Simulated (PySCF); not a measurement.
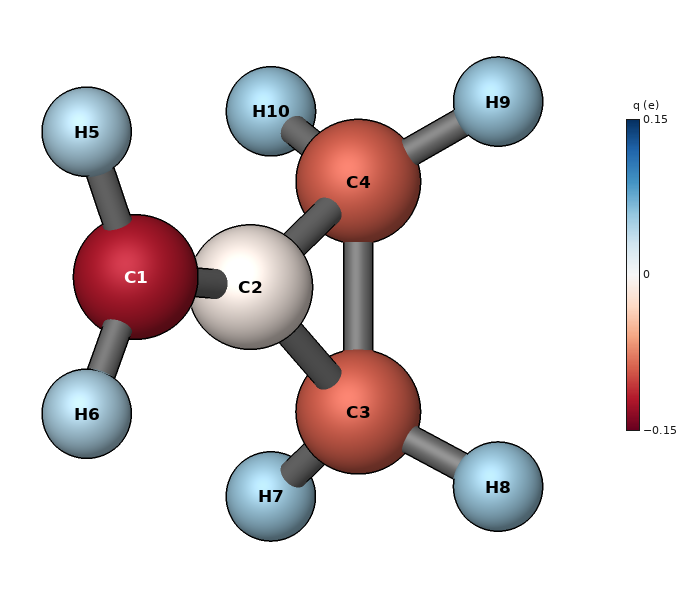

Atoms are coloured by their Hirshfeld charges. Computed geometry: PBE0-D3(BJ)/def2-SVP optimisation. No frequency run is at hand to confirm it as a minimum. Level of theory: PBE0/pcSseg-1 in chloroform (IEF-PCM) (PySCF 2.14.0).

List the Hirshfeld charges.

| atom | value (e) |
| --- | --- |
| C1 | −0.12 |
| C2 | −0.01 |
| C3 | −0.09 |
| C4 | −0.09 |
| H5 | 0.05 |
| H6 | 0.05 |
| H7 | 0.05 |
| H8 | 0.05 |
| H9 | 0.05 |
| H10 | 0.05 |

Cost: the PBE0/pcSseg-1 NMR shielding run behind this (10 atoms in its input) needed 16 s on one thread (processor not recorded).
